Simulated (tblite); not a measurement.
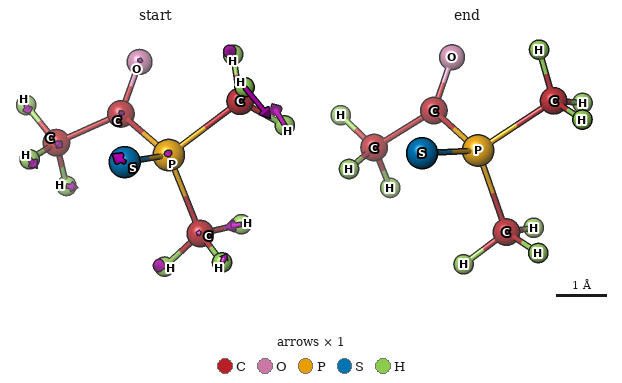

The structure of C$_{4}$H$_{9}$OPS before (left) and after (right) a relaxation, at one scale. The purple arrows give the displacements, at their true length.

The picture is a ball-and-stick view, seen at a tilt.

Level of theory: tblite 0.8.0, GFN2-xTB geometry optimisation, gas phase. 

Summarise the run.

An H atom moves most after the best rigid fit: 0.89 Å. Largest moves by element: H 0.89 Å, S 0.42 Å, C 0.20 Å, P 0.17 Å, O 0.10 Å. Near-neighbour distances that change, for instance: P–S 1.724 → 1.943 Å, C–P 1.777 → 1.883 Å, C–P 1.779 → 1.842 Å, C–H 1.127 → 1.091 Å. Among the angles between lasting bonds that change: C–P–C 114.4° → 106.3°, C–P–S 107.6° → 115.7°, C–C–O 119.6° → 126.5°. Groups turn about C–P by about 50°. Over 130 geometry steps the energy falls by 176.4 kJ/mol. The run took 1.4 s on 1 thread of Arm Neoverse N1, with other jobs on the host.
